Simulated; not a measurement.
**Run report: CuHO, frequency calculation**

- system: CuHO, SMILES [Cu]O
- method: MP2/6-31G*, RHF

The geometry was optimised with MP2/6-31G*.

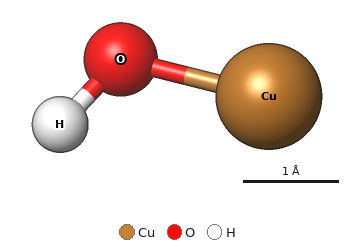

**Figure 1.** The structure (ball-and-stick view, seen at a tilt). Sticks mark near contacts.

The input:
```yaml
crystal:
  periodic: [false, false, false]
  atoms:
    - {symbol: Cu, position_ang: [-1.098576, 0.284924, -0.567402]}
    - {symbol: O, position_ang: [0.363474, 0.304626, 0.232712]}
    - {symbol: H, position_ang: [0.735103, -0.589549, 0.334689]}
basis:
  gaussian:
    orbitals: "6-31G*"
correlation:
  method: mp2
phonons:
  temperatures: {t_min: 298.15, t_max: 298.15, t_step: 1}
```

Hardware: 1 thread of AMD EPYC (Zen 5), 176 GiB of memory available, shared host.

Launched with:
```bash
dft run run.yaml --threads 1 --pin off --max-ram 3480MiB --events-out events.jsonl --progress --plain --runs-dir runs
```

What the program printed:
```
Functional definition: HF
  name "HF"
  exchange = exact_x
  correlation = 0
these checks for a lower state are left out or cut short: cluster_reference
515 factors; integrals over basis functions are off by at most 4.5e-4 eV
mean field evaluation 1: about -46635.8179 eV, gradient 6.2e1 eV
mean field evaluation 2: about -46635.8387 eV, gradient 6.2e1 eV
mean field evaluation 4: about -46640.8931 eV, gradient 4.7e0 eV
mean field evaluation 8: about -46641.0486 eV, gradient 5.2e-1 eV
mean field evaluation 16: about -46641.0619 eV, gradient 1.3e-6 eV
mean field evaluation 32: about -46640.9824 eV, gradient 2.5e0 eV
mean field -46641.06194447 eV, -1714.0274120121 hartree, gradient 1.3e-6 eV, S^2 0.000000; 2 other end points of the search recorded, 0 dependent functions left out; unrestricted orbitals would lower it
6 core orbitals not correlated: weight in the atoms' cores, before any rotation towards them, 1.000 or more for the frozen orbitals, at most 0.000 for the correlated occupied ones
reference -46641.06194447 eV, -1714.0274120121 hartree; 13, 13 occupied and 34, 34 virtual orbitals, 515 factors
second order -15.75784305 eV of doubles, -0.00000000 eV of singles
the calculation of the forces begins
these checks for a lower state are left out or cut short: starts, cluster_reference, orbital_swaps, neighbouring_geometries, increment
515 factors; integrals over basis functions are off by at most 4.5e-4 eV
mean field -46641.05547923 eV, -1714.0271744190 hartree, gradient 3.1e-6 eV, S^2 0.000000; 0 other end points of the search recorded, 0 dependent functions left out; unrestricted orbitals would lower it
[... from here on the field's lines of each further geometry are left out, up to the last ...]
6 core orbitals not correlated: weight in the atoms' cores, before any rotation towards them, 1.000 or more for the frozen orbitals, at most 0.000 for the correlated occupied ones
reference -46641.05942091 eV, -1714.0273192728 hartree; 13, 13 occupied and 34, 34 virtual orbitals, 515 factors
second order -15.76030299 eV of doubles, -0.00000000 eV of singles
the calculation of the forces begins
these checks for a lower state are left out or cut short: starts, cluster_reference, orbital_swaps, neighbouring_geometries, increment
515 factors; integrals over basis functions are off by at most 4.5e-4 eV
mean field -46641.06433563 eV, -1714.0274998855 hartree, gradient 1.8e-6 eV, S^2 0.000000; 0 other end points of the search recorded, 0 dependent functions left out; unrestricted orbitals would lower it
6 core orbitals not correlated: weight in the atoms' cores, before any rotation towards them, 1.000 or more for the frozen orbitals, at most 0.000 for the correlated occupied ones
reference -46641.06433563 eV, -1714.0274998855 hartree; 13, 13 occupied and 34, 34 virtual orbitals, 515 factors
second order -15.75538558 eV of doubles, -0.00000000 eV of singles
the calculation of the forces begins
Total energy: -46656.81978752 eV, -1714.6065020630 hartree
Atom 0 at    -1.098576     0.284924    -0.567402 Å, force    -0.000388     0.000414    -0.000165 eV/Å
Atom 1 at     0.363474     0.304626     0.232712 Å, force    -0.000583     0.000272    -0.000287 eV/Å
Atom 2 at     0.735103    -0.589549     0.334689 Å, force     0.000970    -0.000686     0.000452 eV/Å
Dipole moment:    -0.474418    -0.209858    -0.282572 e Å
Vibrations: 804.71 843.25 3769.94 cm⁻¹, zero-point energy 0.335867 eV
Checks for a lower state left out: cluster_reference
```

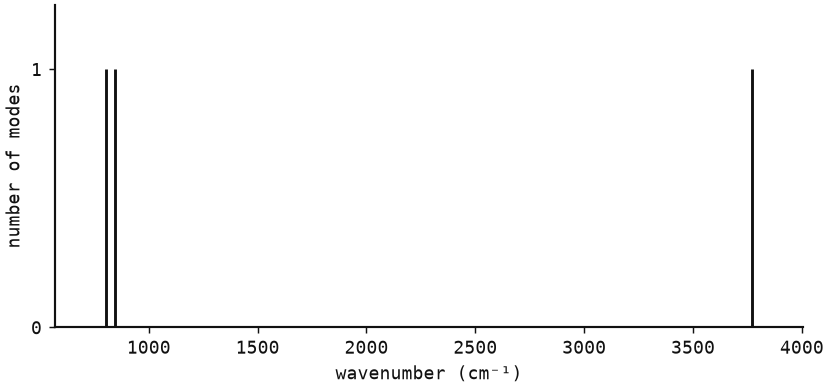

**Figure 2.** Harmonic vibrational wavenumbers from the force constants; neighbouring modes closer than 13 cm⁻¹ are counted in one stick. 3 modes from 805 to 3770 cm⁻¹, none imaginary.

Results in brief:

- outcome: converged
- total energy: −1714.606502 hartree
- SCF energy: −1714.027412 hartree
- MP2 energy: −1714.606502 hartree
- correlation energy: −0.579090 hartree
- basis functions: 53
- largest force: 0.001 eV/Å
- SCF solution under orbital rotations: stable within restricted orbitals
- zero-point energy: 0.012343 hartree
- wavenumbers, lowest and highest: 805 and 3770 cm⁻¹
- wall time: 6.6 s
- peak memory: 0.11 GiB
